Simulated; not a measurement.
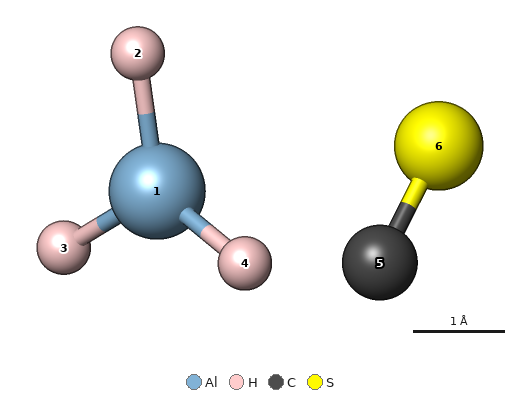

*The input geometry (ball-and-stick view, seen at a tilt; atoms are numbered from 1 in the order of the input). Sticks mark near contacts.*

Bond lengths as drawn: Al–H 1.57 to 1.58 Å and C–S 1.53 Å.

## Run report: CH₃AlS, single-point calculation

CH₃AlS, computed with LC-wPBE/6-311+G**, RKS.

**Input file**
```yaml
basis:
  gaussian: {orbitals: 6-311+G_st__st_.json}
crystal:
  periodic: [false, false, false]
  atoms:
    - symbol: Al
      position_ang: [0.461070, -0.463990, 0.263150]
    - symbol: H
      position_ang: [1.099570, 0.245010, 1.505930]
    - symbol: H
      position_ang: [-0.727650, -1.454720, 0.574310]
    - symbol: H
      position_ang: [1.293020, -0.383080, -1.075750]
    - symbol: C
      position_ang: [-2.023460, 1.373350, -1.585790]
    - symbol: S
      position_ang: [-2.244300, 2.755400, -0.958850]
hamiltonian: {xc: {name: LC-wPBE}}
```

Machine: 1 thread of Intel Xeon @ 2.50GHz (Skylake/Cascade Lake), 189 GiB of memory available, shared host.

Launch command:
```bash
dft run run.yaml --threads 1 --pin off --max-ram 2610MiB --events-out events.jsonl --progress --plain --runs-dir runs
```

**Log**
```
Functional definition: LC-wPBE
  name "LC-wPBE"
  parameter omega = 0.4/bohr
  exchange = pbe_x_sr(omega) + exact_x_lr(omega)
  correlation = pbe_c
833 factors; their error is unknown
331 factors; integrals over basis functions are off by at most 3.5e-5 eV
mean field evaluation 1: about -18508.0159 eV, gradient 1.6e1 eV
mean field evaluation 2: about -18508.1636 eV, gradient 1.6e1 eV
mean field evaluation 4: about -18508.7914 eV, gradient 6.3e-1 eV
mean field evaluation 8: about -18508.7755 eV, gradient 7.0e-2 eV
mean field evaluation 16: about -18508.7755 eV, gradient 2.8e-5 eV
mean field -18508.77546588 eV, -680.1849526727 hartree, gradient 2.8e-5 eV, S^2 0.000000; 0 other end points of the search recorded, 0 dependent functions left out
reference -18508.77546590 eV, -680.1849526732 hartree; 19, 19 occupied and 83, 83 virtual orbitals, 833 factors
Total energy: -18508.77546590 eV, -680.1849526732 hartree
```

**Summary**

```tsv
quantity	value
outcome	converged
total energy	−680.184953 hartree
basis functions	102
SCF solution under orbital rotations	stable
wall time	3.9 s
peak memory	0.15 GiB
```
